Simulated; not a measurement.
## Changed inputs in constrained RPA: K2RhI6 (started from the K2PtCl6 type) (Fm-3m)

Wanted: the sensitivity and cost of U and J for K2RhI6 (started from the K2PtCl6 type) (Fm-3m).

Method: constrained RPA on LDA, plane waves, PAW.

The structure was built from a prototype and need not be the compound's stable phase.

## (1) Set-up

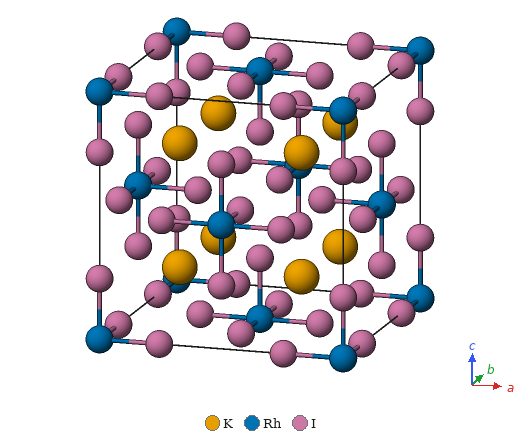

The cell as given, slightly off an axis (potassium orange, rhodium blue, iodine pink). This picture shows the conventional cell, with its axes. Some periodic images of atoms are drawn too.

As a file:

```cif
data_structure
_symmetry_space_group_name_H-M 'P 1'
_symmetry_Int_Tables_number 1
_cell_length_a 7.5632
_cell_length_b 7.5632
_cell_length_c 7.5632
_cell_angle_alpha 60.000
_cell_angle_beta 60.000
_cell_angle_gamma 60.000
_cell_volume 305.91
loop_
_atom_site_label
_atom_site_type_symbol
_atom_site_fract_x
_atom_site_fract_y
_atom_site_fract_z
_atom_site_occupancy
K1 K 0.25000 0.25000 0.25000 1
K2 K 0.75000 0.75000 0.75000 1
Rh3 Rh 0.00000 0.00000 0.00000 1
I4 I 0.24502 0.24502 0.75498 1
I5 I 0.75498 0.75498 0.24502 1
I6 I 0.24502 0.75498 0.24502 1
I7 I 0.75498 0.24502 0.75498 1
I8 I 0.75498 0.24502 0.24502 1
I9 I 0.24502 0.75498 0.75498 1
```

The structure was relaxed with LDA. The structure type comes from a generator and need not be one that this composition takes. The structure was generated from a model, not taken from a measurement. The runs that relaxed it are not among those shown. The program's search for lower electronic states was switched off, so nothing shows that the state found is the lowest. Spin-orbit coupling is left out unless a step names it. The default PAW set here is soft_2. Its files were made with PBE.

## (2) Base: Rh t2g + anion p, bands v21 to v1, 2×2×2 mesh, medium accuracy

Constrained RPA screens the interaction with every transition except those inside the target bands, which a later many-body model would treat itself.

Input file input.yaml:

```yaml
crystal:
  lattice:
    - [0.0, 5.34797543, 5.34797543]
    - [5.34797543, 0.0, 5.34797543]
    - [5.34797543, 5.34797543, 0.0]
  atoms:
    - { symbol: K, position: [0.25, 0.25, 0.25] }
    - { symbol: K, position: [0.75, 0.75, 0.75] }
    - { symbol: Rh, position: [0.0, 0.0, 0.0] }
    - { symbol: I, position: [0.2450151187, 0.2450151187, 0.7549848813] }
    - { symbol: I, position: [0.7549848813, 0.7549848813, 0.2450151187] }
    - { symbol: I, position: [0.2450151187, 0.7549848813, 0.2450151187] }
    - { symbol: I, position: [0.7549848813, 0.2450151187, 0.7549848813] }
    - { symbol: I, position: [0.7549848813, 0.2450151187, 0.2450151187] }
    - { symbol: I, position: [0.2450151187, 0.7549848813, 0.7549848813] }
kpoints:
  mp_grid: { grid: [4, 4, 4] }
hamiltonian:
  xc: lda
scf:
  occupations: { method: gaussian, width: 0.08 }
  n_extra_bands: 19
  max_iter: 150
  lower_state_search: "off"
output:
  crpa:
    kmesh: [2, 2, 2]
    target_bands: [v21, v1]
    projections:
      - { species: Rh, l: d, shell: 4, orbitals: [dxz, dyz, dxy] }
      - { species: I, l: p, shell: 5 }
  local_orbitals:
    kmesh: [4, 4, 4]
    orbitals:
      - { species: Rh, l: d, shell: 4, orbitals: [dxz, dyz, dxy] }
      - { species: I, l: p, shell: 5 }
    window: { bands: [v21, v1] }
    seedname: lo
```

Launch:

```console
$ dft run input.yaml --threads 4 --pin off --max-ram 14745MiB --backend cpu --events-out ev --progress --plain --runs-dir out
```

Numbers of over 12 decimals in the logs are rounded to 6 here.

What it wrote:

```text
scf.n_extra_bands = 19 over 69 filled bands (N_el = 137.0): the run solves 88 bands
Engine: dft, aarch64-unknown-linux-gnu
Pseudopotentials: kind: paw
Pseudopotential: K, paw, valence charge 9, recommended cutoff 420 eV (normal), K.paw
Pseudopotential: Rh, paw, valence charge 17, recommended cutoff 420 eV (normal), Rh.paw
Pseudopotential: I, paw, valence charge 17, recommended cutoff 420 eV (normal), I.paw
Functional definition: SPW92
  exchange = slater_x
  correlation = pw_c
Crystal: 9 atoms, lattice volume = 305.913 Å³
Basis set: ecut = 420 eV, 5961 PW (Γ)
Bands: 88, of which v1, the nominal top of the filled ones, is band 69 counted from 1 (68 counted from 0)
Symmetry: 48 space group operations
Space group: Fm-3m (ITA 225), of the structure as read, at distance tolerance 6.7e-5 Å
k-points: 8 of 64
Non-local potential: K, projectors of the file, l = 0: 3, l = 1: 2, l = 2: 2
Non-local potential: Rh, projectors of the file, l = 0: 3, l = 1: 2, l = 2: 2, l = 3: 1
Non-local potential: I, projectors of the file, l = 0: 2, l = 1: 2, l = 2: 2, l = 3: 2
PAW form: soft (Blöchl's): semilocal exchange-correlation on the pseudo side does not see the compensation charge
PAW frozen core: K, regenerated for the run's functional, and the local potential with it (the file was generated under x = pbe(κ = 0.804, μ = 0.219515), c = pbe(β = 0.066725))
PAW frozen core: Rh, regenerated for the run's functional, and the local potential with it (the file was generated under x = pbe(κ = 0.804, μ = 0.219515), c = pbe(β = 0.066725))
PAW frozen core: I, regenerated for the run's functional, and the local potential with it (the file was generated under x = pbe(κ = 0.804, μ = 0.219515), c = pbe(β = 0.066725))
PAW one-centre angular grid: K, 110 points (default); XC on 64 Gauss nodes
PAW one-centre angular grid: Rh, 590 points (default); XC on 64 Gauss nodes
PAW one-centre angular grid: I, 590 points (default); XC on 64 Gauss nodes
Initial density: superposition of atomic densities (neutral atoms: chi_scale 0, normalization atom), corrected by the library's trained network
Initial wavefunctions: pseudopotential atomic-orbital guess
Functional: x = slater, c = lda
SCF iter   1: F=—  HF=-53412.806200 eV  |F-HF|=—  |Δ(HF+E_count)|=         —  Δρ=5.44e-3  dr2=7.22e-2  ethr=1.77e-3  ⟨swp⟩=8.6  Hψ=3185  notcnv=0  defer=45
preconditioner: auto → LDOS  [insulator: Δε(μ)=0.108 eV  Ē_g=11.782 eV  σ=0.080 eV  W_gap=0.63  n_scr=64 (ndim 8)  ℏωp=17.1 eV  f_vac=0.046  D(μ)=11.57/eV (n_scr^D=88)  ε∞_Penn≈3.1  β→1.0]
SCF iter   2: F=—  HF=-53412.796780 eV  |F-HF|=—  |Δ(HF+E_count)|=   9.42e-3  Δρ=2.59e-3  dr2=3.44e-2  ethr=5.27e-5  ⟨swp⟩=2.0  Hψ=1103  notcnv=0  defer=96
[...]
k-point 1: bands = [... 65 lower, 5.9954, 6.1359, 6.1359, 6.2759, 8.3821, 8.3821, 9.7426, 10.1740, ... 15 higher]
  k-point 2: bands = [... 65 lower, 5.7642, 5.8851, 6.0371, 6.0371, 8.1736, 8.1736, 10.7849, 10.8423, ... 15 higher]
  k-point 7: bands = [... 65 lower, 5.7725, 6.0766, 6.0766, 6.1881, 7.5336, 8.2377, 11.6515, 11.9646, ... 15 higher]
--- cRPA (band scheme, projected local orbitals): target bands 49..69 (1-based), 21 Wannier function(s), 2×2×2 mesh, 138 bands' worth read of 143 solved, ecut_chi 136.0 eV, v(q+G=0) probe_charge, pair densities all_electron ---
  bands read: the sum over 138 bands ends inside a degenerate multiplet in 5 slots, whose members it reads at an even weight; the widest, k=0: bands 138 to 140 (counted from 1) at 1/3 each
  χ-basis size per q: N_G = 1067..1106
  window electrons = 41.0000, filled by tetrahedron_uncorrected; constrained ε̄⁻¹(q = 0, 0) head = 0.132446; min gauge Gram eig = 0.3564
  Kanamori averages over each shell's own Wannier functions (sites counted from 0, functions from 1):
  Each shell's averages of U are screened by what lies outside the whole window alone: parameters of one model of all the shells.
    Site 2, 4D, 3 of 5 d orbitals (Wannier functions 1, 2, 3; wannier90's mr 2, 3, 5):
      screened: U = 3.1740 eV, U' = 2.2430 eV, J = 0.4472 eV
      screened, to within: U = 6.7e-3 eV, U' = 6.7e-3 eV, J = 9.3e-4 eV
      bare: V = 15.9833 eV, V' = 14.6902 eV, J = 0.6343 eV
    Site 3, 5P, 3 of 3 p orbitals (Wannier functions 4, 5, 6; wannier90's mr 1, 2, 3):
      screened: U = 3.0662 eV, U' = 2.2811 eV, J = 0.3145 eV
      screened, to within: U = 5.1e-3 eV, U' = 5.1e-3 eV, J = 8.9e-4 eV
      bare: V = 10.2213 eV, V' = 8.8171 eV, J = 0.5298 eV
    Site 4, 5P, 3 of 3 p orbitals (Wannier functions 7, 8, 9; wannier90's mr 1, 2, 3):
      screened: U = 3.0662 eV, U' = 2.2811 eV, J = 0.3145 eV
      screened, to within: U = 5.1e-3 eV, U' = 5.1e-3 eV, J = 8.9e-4 eV
      bare: V = 10.2213 eV, V' = 8.8171 eV, J = 0.5298 eV
    Site 5, 5P, 3 of 3 p orbitals (Wannier functions 10, 11, 12; wannier90's mr 1, 2, 3):
      screened: U = 3.0662 eV, U' = 2.2811 eV, J = 0.3145 eV
      screened, to within: U = 5.1e-3 eV, U' = 5.1e-3 eV, J = 8.9e-4 eV
      bare: V = 10.2213 eV, V' = 8.8171 eV, J = 0.5298 eV
    Site 6, 5P, 3 of 3 p orbitals (Wannier functions 13, 14, 15; wannier90's mr 1, 2, 3):
      screened: U = 3.0662 eV, U' = 2.2811 eV, J = 0.3145 eV
      screened, to within: U = 5.1e-3 eV, U' = 5.1e-3 eV, J = 8.9e-4 eV
      bare: V = 10.2213 eV, V' = 8.8171 eV, J = 0.5298 eV
    Site 7, 5P, 3 of 3 p orbitals (Wannier functions 16, 17, 18; wannier90's mr 1, 2, 3):
      screened: U = 3.0662 eV, U' = 2.2811 eV, J = 0.3145 eV
      screened, to within: U = 5.1e-3 eV, U' = 5.1e-3 eV, J = 8.9e-4 eV
      bare: V = 10.2213 eV, V' = 8.8171 eV, J = 0.5298 eV
    Site 8, 5P, 3 of 3 p orbitals (Wannier functions 19, 20, 21; wannier90's mr 1, 2, 3):
      screened: U = 3.0662 eV, U' = 2.2811 eV, J = 0.3145 eV
      screened, to within: U = 5.1e-3 eV, U' = 5.1e-3 eV, J = 8.9e-4 eV
      bare: V = 10.2213 eV, V' = 8.8171 eV, J = 0.5298 eV
  Hermiticity witness max|P − P†| over intra, direct and exchange elements: 2.80e-14 eV (screened), 1.46e-16 eV (bare)
  Reality witness max|Im| over intra, direct and exchange elements: 5.53e-12 eV (screened), 7.46e-16 eV (bare)
[key lines of the parts left out:]
SCF converged after 8 iterations
Free energy (F): -53412.793246 eV
Fermi energy:    6.221273 eV
```

The job ended after 4.2 min (4 threads of Arm Neoverse V2, shared host; peak memory 2.4 GiB).

In the SCF lines HF is the Harris–Foulkes energy and dr2 the Hartree energy of the density residual, in eV; the loop may stop once dr2 is under the threshold and the program's other checks hold. Hψ counts applications of the Hamiltonian.

Numbers from this step:

* U: 3.174 eV
* U prime (inter-orbital): 2.243 eV
* J: 0.4472 eV
* bare V: 15.98 eV
* bare J: 0.6343 eV
* stated bound on U: 0.006633 eV
* U over bare V: 0.1986
* electrons in the window: 41.00
* head of the constrained inverse dielectric matrix: 0.1324
* least eigenvalue of the projection's overlap: 0.3564
* target functions: 21
* bands in the sums: 138
* r.m.s. miss of the model bands: 0.002535 eV
* width of the target bands: 5.319 eV
* weight of the projected orbitals in the window: 0.9626

On the Rh t2g shell, screening brings the on-site interaction from 16.0 eV down to U = 3.17 eV.

## (3) Changed: smooth pair densities

input.yaml, as its differences from that of step 2:

```diff
@@ -31,8 +31,2 @@
       - { species: I, l: p, shell: 5 }
-  local_orbitals:
-    kmesh: [4, 4, 4]
-    orbitals:
-      - { species: Rh, l: d, shell: 4, orbitals: [dxz, dyz, dxy] }
-      - { species: I, l: p, shell: 5 }
-    window: { bands: [v21, v1] }
-    seedname: lo
+    pair_densities: pseudo
```

What it wrote:

```text
[...]
Crystal: 9 atoms, lattice volume = 305.913 Å³
Basis set: ecut = 420 eV, 5961 PW (Γ)
Bands: 88, of which v1, the nominal top of the filled ones, is band 69 counted from 1 (68 counted from 0)
Symmetry: 48 space group operations
[...]
k-points: 8 of 64
[...]
SCF iter   1: F=—  HF=-53412.806200 eV  |F-HF|=—  |Δ(HF+E_count)|=         —  Δρ=5.44e-3  dr2=7.22e-2  ethr=1.77e-3  ⟨swp⟩=8.6  Hψ=3185  notcnv=0  defer=45
[...]
SCF iter   8: F=-53412.793246 eV  HF=-53412.793246 eV  |F-HF|=3.78e-9  |Δ(HF+E_count)|=   1.67e-7  Δρ=3.22e-6  dr2=2.69e-8  ethr=7.30e-11  ⟨swp⟩=12.9  Hψ=3883  notcnv=0
SCF 1 converged in 8 iterations: F = -53412.793246 eV  dr2 = 2.69e-8
[...]
NSCF: frozen V_eff on 3 k-points
[...]
cRPA screening: q 1/8
cRPA screening: q 2/8
cRPA screening: q 5/8 (q-point 4)
cRPA screening: q 8/8
SCF converged after 8 iterations
Free energy (F): -53412.793246 eV
[...]
bare: V = 10.2213 eV, V' = 8.8171 eV, J = 0.5298 eV
    Site 6, 5P, 3 of 3 p orbitals (Wannier functions 13, 14, 15; wannier90's mr 1, 2, 3):
      screened: U = 3.0781 eV, U' = 2.2776 eV, J = 0.3208 eV
      screened, to within: U = 3.1e-3 eV, U' = 3.0e-3 eV, J = 8.2e-4 eV
      screened, sum over states alone: U = 3.2667 eV, U' = 2.3023 eV, J = 0.3861 eV
      bare: V = 10.2213 eV, V' = 8.8171 eV, J = 0.5298 eV
    Site 7, 5P, 3 of 3 p orbitals (Wannier functions 16, 17, 18; wannier90's mr 1, 2, 3):
      screened: U = 3.0781 eV, U' = 2.2776 eV, J = 0.3208 eV
      screened, to within: U = 3.1e-3 eV, U' = 3.0e-3 eV, J = 8.2e-4 eV
      screened, sum over states alone: U = 3.2667 eV, U' = 2.3023 eV, J = 0.3861 eV
      bare: V = 10.2213 eV, V' = 8.8171 eV, J = 0.5298 eV
    Site 8, 5P, 3 of 3 p orbitals (Wannier functions 19, 20, 21; wannier90's mr 1, 2, 3):
      screened: U = 3.0781 eV, U' = 2.2776 eV, J = 0.3208 eV
      screened, to within: U = 3.1e-3 eV, U' = 3.0e-3 eV, J = 8.2e-4 eV
      screened, sum over states alone: U = 3.2667 eV, U' = 2.3023 eV, J = 0.3861 eV
      bare: V = 10.2213 eV, V' = 8.8171 eV, J = 0.5298 eV
[...]
[key lines of the parts left out:]
Fermi energy:    6.221273 eV
```

Wall time 4.3 min (4 threads); peak memory 2.3 GiB.

This step gave:

```yaml
u: 3.196 eV
u_prime_inter_orbital: 2.239 eV
j: 0.4591 eV
bare_v: 15.98 eV
bare_j: 0.6343 eV
stated_bound_on_u: 0.005848 eV
u_over_bare_v: 0.1999
electrons_in_the_window: 41.00
head_of_the_constrained_inverse_dielectric_matrix: 0.1325
least_eigenvalue_of_the_projection_s_overlap: 0.3564
target_functions: 21
bands_in_the_sums: 138
width_of_the_target_bands: 5.319 eV
weight_of_the_projected_orbitals_in_the_window: 0.9626
```

On the Rh t2g shell, screening brings the on-site interaction from 16.0 eV down to U = 3.20 eV.

## (4) Changed: sums over states

input.yaml, as its differences from that of step 3:

```diff
@@ -31,2 +31,4 @@
       - { species: I, l: p, shell: 5 }
-    pair_densities: pseudo
+    accuracy: sum_over_states
+    n_empty_bands: 69
+    ecut_chi: 250
```

What it wrote:

```text
[...]
Crystal: 9 atoms, lattice volume = 305.913 Å³
Basis set: ecut = 420 eV, 5961 PW (Γ)
Bands: 88, of which v1, the nominal top of the filled ones, is band 69 counted from 1 (68 counted from 0)
Symmetry: 48 space group operations
[...]
k-points: 8 of 64
[...]
screened: U = 3.2441 eV, U' = 2.3027 eV, J = 0.3771 eV
      bare: V = 10.2213 eV, V' = 8.8171 eV, J = 0.5298 eV
    Site 7, 5P, 3 of 3 p orbitals (Wannier functions 16, 17, 18; wannier90's mr 1, 2, 3):
      screened: U = 3.2441 eV, U' = 2.3027 eV, J = 0.3771 eV
      bare: V = 10.2213 eV, V' = 8.8171 eV, J = 0.5298 eV
    Site 8, 5P, 3 of 3 p orbitals (Wannier functions 19, 20, 21; wannier90's mr 1, 2, 3):
      screened: U = 3.2441 eV, U' = 2.3027 eV, J = 0.3771 eV
      bare: V = 10.2213 eV, V' = 8.8171 eV, J = 0.5298 eV
[...]
[key lines of the parts left out:]
SCF converged after 8 iterations
Free energy (F): -53412.793246 eV
Fermi energy:    6.221273 eV
```

Elapsed: 87 s, on 4 threads; peak memory 1.5 GiB; 5.6 min of CPU time.

This variant gives U = 3.32 eV against 3.17 eV. It is a finite sum over empty states with no bound on its error and stays out of the table below.

## (5) Changed: one k-point

input.yaml, as its differences from that of step 4:

```diff
@@ -26,3 +26,3 @@
   crpa:
-    kmesh: [2, 2, 2]
+    kmesh: [1, 1, 1]
     target_bands: [v21, v1]
@@ -31,4 +31 @@
       - { species: I, l: p, shell: 5 }
-    accuracy: sum_over_states
-    n_empty_bands: 69
-    ecut_chi: 250
```

What it wrote:

```text
[...]
Crystal: 9 atoms, lattice volume = 305.913 Å³
Basis set: ecut = 420 eV, 5961 PW (Γ)
Bands: 88, of which v1, the nominal top of the filled ones, is band 69 counted from 1 (68 counted from 0)
Symmetry: 48 space group operations
[...]
k-points: 8 of 64
[...]
screened: U = 3.2335 eV, U' = 2.3664 eV, J = 0.3285 eV
      screened, to within: U = 8.1e-3 eV, U' = 8.0e-3 eV, J = 1.3e-3 eV
      bare: V = 10.9897 eV, V' = 9.4893 eV, J = 0.5488 eV
    Site 8, 5P, 3 of 3 p orbitals (Wannier functions 19, 20, 21; wannier90's mr 1, 2, 3):
      screened: U = 3.2335 eV, U' = 2.3664 eV, J = 0.3285 eV
      screened, to within: U = 8.1e-3 eV, U' = 8.0e-3 eV, J = 1.3e-3 eV
      bare: V = 10.9897 eV, V' = 9.4893 eV, J = 0.5488 eV
[...]
[key lines of the parts left out:]
SCF converged after 8 iterations
Free energy (F): -53412.793246 eV
Fermi energy:    6.221273 eV
```

The job ended after 37 s (4 threads; peak memory 2 GiB).

The run ended normally, though the input holds a fault or crude settings.

The fault put into this input: one k-point. It printed U = 3.23 eV, which is no property of the model meant.

## (6) Changed: PBE

This step: constrained RPA on PBE, plane waves, PAW.

input.yaml, as its differences from that of step 5:

```diff
@@ -18,3 +18,3 @@
 hamiltonian:
-  xc: lda
+  xc: pbe
 scf:
@@ -26,3 +26,3 @@
   crpa:
-    kmesh: [1, 1, 1]
+    kmesh: [2, 2, 2]
     target_bands: [v21, v1]
```

What it wrote:

```text
[...]
Crystal: 9 atoms, lattice volume = 305.913 Å³
Basis set: ecut = 420 eV, 5961 PW (Γ)
Bands: 88, of which v1, the nominal top of the filled ones, is band 69 counted from 1 (68 counted from 0)
Symmetry: 48 space group operations
[...]
k-points: 8 of 64
[...]
screened: U = 3.1849 eV, U' = 2.3917 eV, J = 0.3179 eV
      screened, to within: U = 5.3e-3 eV, U' = 5.3e-3 eV, J = 8.9e-4 eV
      bare: V = 10.2601 eV, V' = 8.8468 eV, J = 0.5348 eV
    Site 8, 5P, 3 of 3 p orbitals (Wannier functions 19, 20, 21; wannier90's mr 1, 2, 3):
      screened: U = 3.1849 eV, U' = 2.3917 eV, J = 0.3179 eV
      screened, to within: U = 5.3e-3 eV, U' = 5.3e-3 eV, J = 8.9e-4 eV
      bare: V = 10.2601 eV, V' = 8.8468 eV, J = 0.5348 eV
[...]
[key lines of the parts left out:]
SCF converged after 7 iterations
Free energy (F): -54561.953339 eV
Fermi energy:    6.502731 eV
```

It took 4.6 min on 4 threads; peak memory 2.3 GiB; 18 min of CPU time.

Numbers from this step:

```yaml
u: 3.281 eV
u_prime_inter_orbital: 2.343 eV
j: 0.4514 eV
bare_v: 16.06 eV
bare_j: 0.6387 eV
stated_bound_on_u: 0.006856 eV
u_over_bare_v: 0.2043
electrons_in_the_window: 41.00
head_of_the_constrained_inverse_dielectric_matrix: 0.1485
least_eigenvalue_of_the_projection_s_overlap: 0.3606
target_functions: 21
bands_in_the_sums: 138
width_of_the_target_bands: 5.243 eV
weight_of_the_projected_orbitals_in_the_window: 0.9641
```

On the Rh t2g shell, screening brings the on-site interaction from 16.1 eV down to U = 3.28 eV.

## (7) Changed: potentials

This step: constrained RPA on LDA, plane waves, PAW.

input.yaml, as its differences from that of step 6:

```diff
@@ -18,3 +18,4 @@
 hamiltonian:
-  xc: pbe
+  xc: lda
+  pseudopotentials: { kind: paw, source: dft }
 scf:
```

What it wrote:

```text
[...]
Crystal: 9 atoms, lattice volume = 305.913 Å³
Basis set: ecut = 540 eV, 8657 PW (Γ)
Bands: 88, of which v1, the nominal top of the filled ones, is band 69 counted from 1 (68 counted from 0)
Symmetry: 48 space group operations
[...]
k-points: 8 of 64
[...]
screened: U = 3.0646 eV, U' = 2.2789 eV, J = 0.3146 eV
      screened, to within: U = 3.3e-3 eV, U' = 3.2e-3 eV, J = 4.3e-4 eV
      bare: V = 10.2201 eV, V' = 8.8152 eV, J = 0.5299 eV
    Site 8, 5P, 3 of 3 p orbitals (Wannier functions 19, 20, 21; wannier90's mr 1, 2, 3):
      screened: U = 3.0646 eV, U' = 2.2789 eV, J = 0.3146 eV
      screened, to within: U = 3.3e-3 eV, U' = 3.2e-3 eV, J = 4.3e-4 eV
      bare: V = 10.2201 eV, V' = 8.8152 eV, J = 0.5299 eV
[...]
[key lines of the parts left out:]
SCF converged after 10 iterations
Free energy (F): -53428.374139 eV
Fermi energy:    6.227100 eV
```

The job ended after 11 min (4 threads; peak memory 3.3 GiB).

Numbers from this step:

- U: 3.171 eV
- U prime (inter-orbital): 2.241 eV
- J: 0.4466 eV
- bare V: 15.98 eV
- bare J: 0.6340 eV
- stated bound on U: 0.003300 eV
- U over bare V: 0.1985
- electrons in the window: 41
- head of the constrained inverse dielectric matrix: 0.1321
- least eigenvalue of the projection's overlap: 0.3565
- target functions: 21
- bands in the sums: 138
- width of the target bands: 5.320 eV
- weight of the projected orbitals in the window: 0.9629

On the Rh t2g shell, screening brings the on-site interaction from 16.0 eV down to U = 3.17 eV.

## (8) Side by side

Times are wall times on 4 threads of Arm Neoverse V2, shared host, good to a factor of about two.

| run | bare V (eV) | U (eV) | J (eV) | bound on U (eV) | width (eV) | time |
| --- | --- | --- | --- | --- | --- | --- |
| target window | 15.98 | 3.174 | 0.447 | 0.0066 | 5.32 | 4.2 min |
| smooth pair densities | 15.98 | 3.196 | 0.459 | 0.0058 | 5.32 | 4.3 min |
| PBE | 16.06 | 3.281 | 0.451 | 0.0069 | 5.24 | 4.6 min |
| potentials | 15.98 | 3.171 | 0.447 | 0.0033 | 5.32 | 11 min |

## (9) Results

| Quantity | Value |
| --- | --- |
| target window | U 3.17 eV, J 0.45 eV |
| smooth pair densities | U 3.20 eV, J 0.46 eV |
| PBE | U 3.28 eV, J 0.45 eV |
| potentials | U 3.17 eV, J 0.45 eV |

Smooth pair densities moves U by +0.02 eV. PBE moves U by +0.11 eV. Potentials moves U by −0.003 eV (within the solver's bounds, for the mean over orbitals) at 2.6 times the time. The printed bound covers the solver alone, not the mesh, and no denser mesh than the base was run. The parent state is non-magnetic and the interaction static (zero frequency); U depends on the window and the orbitals, so it belongs to this model alone. A window that holds the anion p bands defines a model with explicit ligands; its U belongs to that model and is not the U of DFT+U. Coarse meshes can leave U off its limit, most where the target bands are metallic.

[Paths, hosts, dates, memory and timing lines, banners, echoed tables and standing remarks are left out of the program output.]

[Logs are printed without paths, hosts, clocks, repeated set-up lines and the standing remarks that a program may print on its own settings, such as how far it seeks lower states.]

[Runs of the session that timed out or met a known fault of the program may be left out.]

[Hosts, paths, dates, database ids (printed as entryN), source tags and the programs' standing remarks are cut or masked in the printed files.]
